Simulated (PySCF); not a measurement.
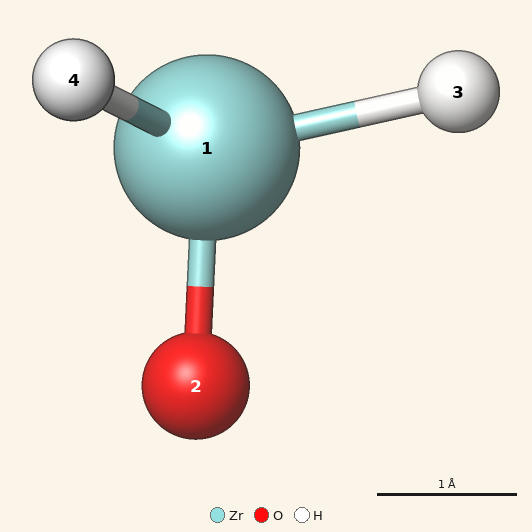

The view is orthographic, and the bar gives the scale. The species is neutral and a spin singlet. Computed geometry: PBE0/def2-TZVP with core potentials optimisation.

Write Cartesian coordinates in Å in the frame of the picture: x to the right, y up, z towards the viewer, origin at the mean of the atomic positions.

```xyz
4
H2OZr
Zr  -0.19   0.21  -0.41
O   -0.27  -1.51  -0.47
H    1.62   0.61  -0.24
H   -1.16   0.70   1.12
```

The search tried a few shapes and spins; others may lie lower.

The calculation behind this (4 atoms in its input) took 48 s on 4 threads (processor not recorded).
